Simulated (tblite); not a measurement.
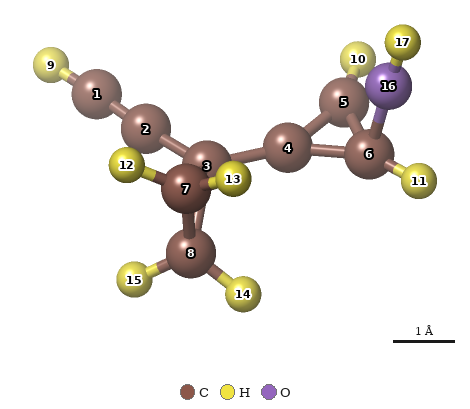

Figure 1. The input geometry (ball-and-stick view, seen at a tilt; atoms are numbered from 1 in the order of the input).

**C8H8O: geometry relaxation**

- system: C8H8O
- method: GFN2-xTB geometry optimisation, gas phase (tblite 0.8.0)

**Input**
```
{"job": {"kind": "relax", "xc": "GFN2-xTB", "basis": "xTB"}, "charge": 0, "multiplicity": 1}
C     -0.728200     1.688900     2.181300
C     -0.549200     0.992400     1.207400
C     -0.277000     0.128700     0.097400
C      1.039900    -0.281400    -0.135900
C      2.364400    -0.311000     0.287500
C      1.991900    -0.996000    -0.834600
C     -1.400000    -0.857700    -0.382300
C     -1.145600     0.319700    -1.189300
H     -0.927000     2.322100     3.035200
H      3.135200     0.007400     0.979400
H      2.274900    -1.638800    -1.672000
H     -2.262600    -0.880600     0.310400
H     -1.067600    -1.842500    -0.691100
H     -0.624700     0.204800    -2.156200
H     -1.840200     1.183400    -1.122100
O      2.129500    -2.274700    -0.120600
H      2.226400    -3.132200     0.321100
```

The first line tells a small driver script what to run in tblite; the rest is the geometry in Å.

Launch command:
```bash
OMP_NUM_THREADS=1 python <driver script> task.json out
```

**The program's output**
```
step      E/eV     max force
  0    -678.40502    6.386
  1    -679.29915    5.319
  2    -679.87875    3.591
  3    -680.39251    3.828
  4    -680.58710    5.193
  5    -681.02361    2.714
  6    -681.55272    3.653
  7    -681.74804    1.651
  8    -681.88596    1.191
  9    -682.00362    1.803
 10    -682.13982    2.109
 11    -682.26917    1.372
 12    -682.34233    0.795
 13    -682.38661    0.685
 14    -682.40555    0.480
 15    -682.42749    0.467
 16    -682.44102    0.402
 17    -682.45274    0.270
 18    -682.45870    0.239
 19    -682.46356    0.266
 20    -682.46783    0.230
 21    -682.47079    0.144
 22    -682.47263    0.122
 23    -682.47434    0.138
 24    -682.47634    0.174
 25    -682.47858    0.150
 26    -682.48115    0.222
 27    -682.48470    0.275
 28    -682.49036    0.327
 29    -682.49916    0.434
 30    -682.51240    0.419
 31    -682.50774    1.300
 32    -682.53226    0.599
 33    -682.54140    0.235
 34    -682.54813    0.455
 35    -682.55366    0.455
 36    -682.55788    0.344
 37    -682.56193    0.251
 38    -682.56662    0.136
 39    -682.56948    0.304
 40    -682.56909    0.483
 41    -682.57251    0.093
 42    -682.57321    0.076
 43    -682.57431    0.095
 44    -682.57475    0.080
 45    -682.57550    0.060
 46    -682.57622    0.072
 47    -682.57696    0.073
 48    -682.57762    0.065
 49    -682.57837    0.063
 50    -682.57918    0.072
 51    -682.57951    0.181
 52    -682.58043    0.084
 53    -682.58090    0.071
 54    -682.58165    0.047
 55    -682.58197    0.041
 56    -682.58237    0.060
 57    -682.58268    0.050
 58    -682.58307    0.040
 59    -682.58345    0.043
 60    -682.58380    0.039
 61    -682.58405    0.041
 62    -682.58426    0.037
 63    -682.58446    0.046
 64    -682.58467    0.055
 65    -682.58484    0.037
 66    -682.58500    0.021
 67    -682.58510    0.026
 68    -682.58537    0.035
 69    -682.58564    0.042
 70    -682.58595    0.040
 71    -682.58626    0.036
 72    -682.58659    0.043
 73    -682.58693    0.048
 74    -682.58725    0.064
 75    -682.58752    0.069
 76    -682.58777    0.065
 77    -682.58803    0.056
 78    -682.58835    0.049
 79    -682.58875    0.054
 80    -682.58921    0.049
 81    -682.58967    0.046
 82    -682.59009    0.062
 83    -682.59042    0.053
 84    -682.59067    0.036
 85    -682.59083    0.028
 86    -682.59095    0.029
 87    -682.59105    0.032
 88    -682.59121    0.033
 89    -682.59136    0.041
 90    -682.59155    0.042
 91    -682.59175    0.042
 92    -682.59199    0.034
 93    -682.59226    0.033
 94    -682.59251    0.042
 95    -682.59275    0.039
 96    -682.59300    0.041
 97    -682.59325    0.041
 98    -682.59347    0.030
 99    -682.59366    0.037
100    -682.59381    0.027
101    -682.59391    0.030
102    -682.59400    0.029
103    -682.59408    0.031
104    -682.59420    0.033
105    -682.59437    0.037
106    -682.59458    0.051
107    -682.59478    0.066
108    -682.59499    0.048
109    -682.59527    0.051
110    -682.59555    0.090
111    -682.59588    0.051
112    -682.59632    0.047
113    -682.59664    0.050
114    -682.59619    0.230
115    -682.59701    0.078
116    -682.59715    0.037
117    -682.59735    0.024
118    -682.59750    0.031
119    -682.59754    0.015
120    -682.59757    0.011
121    -682.59758    0.010
```

**Trajectory as extended XYZ (Å, eV, eV/Å), 6 of the 122 frames kept, from step=0 to step=121**
```
17
Properties=species:S:1:pos:R:3:forces:R:3 step=0 energy=-678.40502
C    -0.7282    1.6889    2.1813   -0.0680  -0.1220  -0.2210
C    -0.5492    0.9924    1.2074   -0.0830   0.5230   1.0100
C    -0.2770    0.1287    0.0974   -2.2680  -0.2140  -0.9690
C     1.0399   -0.2814   -0.1359    1.8240   2.3450   2.1200
C     2.3644   -0.3110    0.2875   -0.8130   4.9750   1.6770
C     1.9919   -0.9960   -0.8346    1.4140  -4.7520  -4.0250
C    -1.4000   -0.8577   -0.3823   -0.2330  -0.4130   1.8110
C    -1.1456    0.3197   -1.1893    0.3120   1.4490  -0.3540
H    -0.9270    2.3221    3.0352    0.2230  -0.6590  -0.9270
H     3.1352    0.0074    0.9794   -0.6000  -0.2570  -0.5240
H     2.2749   -1.6388   -1.6720   -0.0010   2.6130  -1.4370
H    -2.2626   -0.8806    0.3104    0.4260  -0.0010  -0.6770
H    -1.0676   -1.8425   -0.6911   -0.0350   0.2360  -0.0640
H    -0.6247    0.2048   -2.1562   -0.4010   0.1480   0.6660
H    -1.8402    1.1834   -1.1221    0.4640  -0.7810  -0.2500
O     2.1295   -2.2747   -0.1206    0.2470  -5.1830   3.0070
H     2.2264   -3.1322    0.3211   -0.4080   0.0930  -0.8440
17
Properties=species:S:1:pos:R:3:forces:R:3 step=24 energy=-682.47634
C    -0.7401    1.6936    2.1508    0.0210  -0.0680  -0.1200
C    -0.5344    1.0184    1.1817   -0.0320   0.0940   0.1430
C    -0.2830    0.1624    0.0594    0.0000   0.0060   0.0730
C     1.0981   -0.2604   -0.0539    0.1180   0.0220  -0.0500
C     2.3641   -0.1388    0.2674   -0.0230  -0.0420  -0.0900
C     1.9878   -1.3681   -0.4933    0.0040   0.0310   0.1280
C    -1.3545   -0.8372   -0.3245   -0.0620  -0.0030  -0.0400
C    -1.1279    0.3550   -1.1875   -0.0230  -0.0320   0.0070
H    -0.9167    2.2903    2.9944   -0.0080   0.0250  -0.0040
H     3.1332    0.3987    0.7666   -0.0220  -0.0690   0.0100
H     2.2739   -1.5052   -1.5344   -0.0540   0.0170  -0.0040
H    -2.2376   -0.8721    0.2925   -0.0600   0.0030   0.0080
H    -1.0209   -1.7991   -0.6799    0.0290  -0.0300   0.0200
H    -0.6563    0.2239   -2.1486    0.0590  -0.0190  -0.0050
H    -1.8559    1.1511   -1.1582    0.0010   0.0340  -0.0030
O     1.8682   -2.5898    0.2201   -0.0290  -0.0330  -0.0910
H     2.3419   -3.2904   -0.2368    0.0830   0.0640   0.0170
17
Properties=species:S:1:pos:R:3:forces:R:3 step=48 energy=-682.57762
C    -0.7774    1.7692    2.1447   -0.0030   0.0240   0.0190
C    -0.5624    1.0321    1.2260    0.0000   0.0250   0.0080
C    -0.3024    0.1395    0.1390   -0.0130  -0.0250   0.0130
C     1.0645   -0.3204    0.0301   -0.0020  -0.0280  -0.0490
C     2.3448   -0.2799    0.2924    0.0000  -0.0060   0.0050
C     1.8999   -1.3695   -0.6251    0.0070  -0.0230  -0.0060
C    -1.3849   -0.8346   -0.2873   -0.0230  -0.0060  -0.0060
C    -1.0722    0.3292   -1.1600    0.0000  -0.0370  -0.0030
H    -0.9598    2.4169    2.9474   -0.0180   0.0280   0.0320
H     3.1682    0.1371    0.8143    0.0130   0.0280   0.0350
H     2.1097   -1.3226   -1.6939    0.0600  -0.0070  -0.0240
H    -2.3076   -0.8258    0.2726   -0.0020   0.0120   0.0130
H    -1.0540   -1.8163   -0.5916    0.0020   0.0120  -0.0010
H    -0.5239    0.1585   -2.0739   -0.0310   0.0010  -0.0240
H    -1.7754    1.1486   -1.2033    0.0450  -0.0190   0.0160
O     1.7982   -2.6964   -0.1658   -0.0300   0.0110  -0.0220
H     2.6746   -3.0333    0.0503   -0.0030   0.0090  -0.0050
17
Properties=species:S:1:pos:R:3:forces:R:3 step=73 energy=-682.58693
C    -0.7691    1.7984    2.1066    0.0010  -0.0070   0.0030
C    -0.5326    1.0538    1.1985   -0.0180  -0.0190   0.0000
C    -0.2906    0.1370    0.1228    0.0090  -0.0120   0.0080
C     1.0713   -0.3371    0.0062    0.0200   0.0120  -0.0010
C     2.3331   -0.3312    0.3517    0.0070  -0.0120   0.0100
C     1.9480   -1.3393   -0.6763   -0.0220   0.0090   0.0110
C    -1.3975   -0.8356   -0.2507    0.0050   0.0050   0.0120
C    -1.0957    0.3056   -1.1567   -0.0140  -0.0370   0.0100
H    -0.9682    2.4482    2.9056    0.0160   0.0110  -0.0190
H     3.1248    0.0384    0.9540   -0.0010   0.0120   0.0160
H     2.2383   -1.2118   -1.7193   -0.0030   0.0010  -0.0110
H    -2.3011   -0.8010    0.3394    0.0090   0.0040   0.0020
H    -1.0857   -1.8295   -0.5368   -0.0060   0.0370  -0.0280
H    -0.5907    0.1078   -2.0903    0.0040   0.0040   0.0210
H    -1.7853    1.1370   -1.1855    0.0130  -0.0310  -0.0160
O     1.8169   -2.7002   -0.3390   -0.0330   0.0320  -0.0120
H     2.6241   -3.0083    0.0857    0.0120  -0.0110  -0.0050
17
Properties=species:S:1:pos:R:3:forces:R:3 step=97 energy=-682.59325
C    -0.7349    1.8701    2.0646   -0.0160  -0.0050   0.0120
C    -0.5496    1.0792    1.1844   -0.0040  -0.0010   0.0080
C    -0.3035    0.1342    0.1365    0.0220   0.0200  -0.0130
C     1.0648   -0.3235    0.0438    0.0150  -0.0040  -0.0340
C     2.3087   -0.3689    0.4466   -0.0100  -0.0040   0.0210
C     1.9550   -1.2781   -0.6825    0.0180  -0.0010   0.0010
C    -1.3853   -0.8718   -0.2214    0.0080   0.0080   0.0120
C    -1.1015    0.2511   -1.1532    0.0300   0.0220   0.0180
H    -0.9025    2.5548    2.8406   -0.0090   0.0170  -0.0010
H     3.0714   -0.0565    1.1160   -0.0070  -0.0140  -0.0120
H     2.3011   -1.0679   -1.6954   -0.0140   0.0010   0.0030
H    -2.2919   -0.8418    0.3631   -0.0140  -0.0120   0.0000
H    -1.0458   -1.8617   -0.4857   -0.0140  -0.0030  -0.0040
H    -0.5752    0.0457   -2.0730   -0.0210  -0.0180   0.0050
H    -1.8099    1.0641   -1.2119    0.0050  -0.0060  -0.0120
O     1.7719   -2.6578   -0.4716   -0.0030   0.0000   0.0090
H     2.5673   -3.0388   -0.0849    0.0150   0.0000  -0.0130
17
Properties=species:S:1:pos:R:3:forces:R:3 step=121 energy=-682.59758
C    -0.7739    1.9323    2.0197   -0.0020  -0.0040   0.0050
C    -0.5508    1.1114    1.1765    0.0020   0.0020  -0.0050
C    -0.2948    0.1365    0.1579   -0.0010  -0.0050   0.0030
C     1.0700   -0.3356    0.0805   -0.0030   0.0000  -0.0020
C     2.3030   -0.4130    0.5108    0.0030   0.0010   0.0000
C     1.9664   -1.2582   -0.6738   -0.0010   0.0010  -0.0020
C    -1.3855   -0.8713   -0.1723    0.0030   0.0020   0.0050
C    -1.0878    0.2210   -1.1358    0.0020   0.0010  -0.0020
H    -0.9648    2.6462    2.7638    0.0000   0.0010  -0.0010
H     3.0522   -0.1439    1.2123    0.0040   0.0020   0.0040
H     2.3366   -0.9961   -1.6665   -0.0010   0.0050  -0.0030
H    -2.2933   -0.8178    0.4095    0.0000  -0.0020  -0.0010
H    -1.0567   -1.8715   -0.4101   -0.0040   0.0000   0.0030
H    -0.5650   -0.0258   -2.0470    0.0020   0.0010  -0.0060
H    -1.7884    1.0374   -1.2265   -0.0020   0.0010  -0.0010
O     1.7657   -2.6443   -0.5346   -0.0100   0.0010   0.0010
H     2.6072   -3.0748   -0.3485    0.0070  -0.0070   0.0020
```

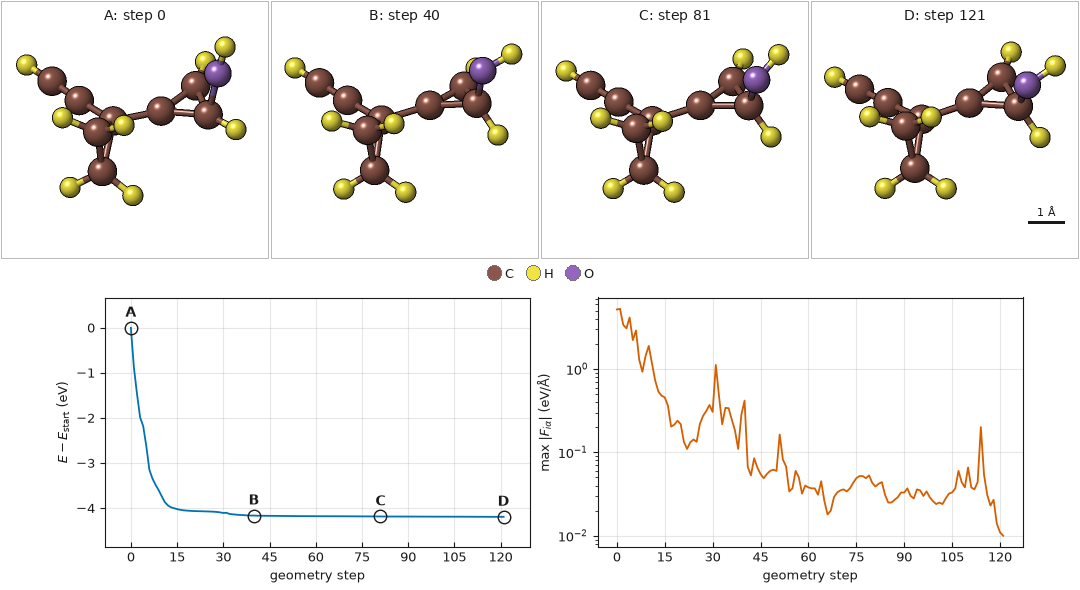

Figure 2. Frames of the relaxation (ball-and-stick view, seen at a tilt) above the curves, on which the letters mark them (steps are counted from 0).

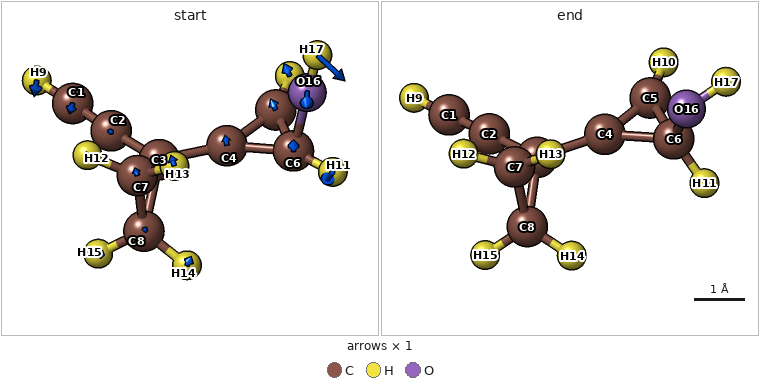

Figure 3. Before (left) and after (right) the relaxation, at one scale (ball-and-stick view, seen at a tilt). The blue arrows give the displacements, at true length. The atom that moves furthest after the best rigid fit is H17 (0.78 Å). By element the largest moves are H 0.78 Å, O 0.67 Å, C 0.30 Å. Among the contacts that change: C5–C6 1.366 → 1.494 Å, C4–C6 1.380 → 1.491 Å, C4–C5 1.391 → 1.308 Å, C6–O16 1.471 → 1.407 Å. Among the angles that change: C6–O16–H17 178.0° → 109.6°, H11–C6–O16 80.6° → 112.0°, C5–C6–O16 90.7° → 120.7°. After 121 geometry steps the energy has fallen by 4.193 eV. The largest force component goes from 5.2 to 0.01 eV/Å. (Atoms are counted from 1 in the order of the input.)

**Results in brief**

| quantity | value |
| --- | --- |
| outcome | converged |
| total energy | −682.5976 eV |
| hardware | 1 CPU thread, shared host |
| wall time | 1.8 s |
| peak memory | 0.3 GiB |

Hardware: one thread of Arm Neoverse V1. The machine was shared with other jobs.
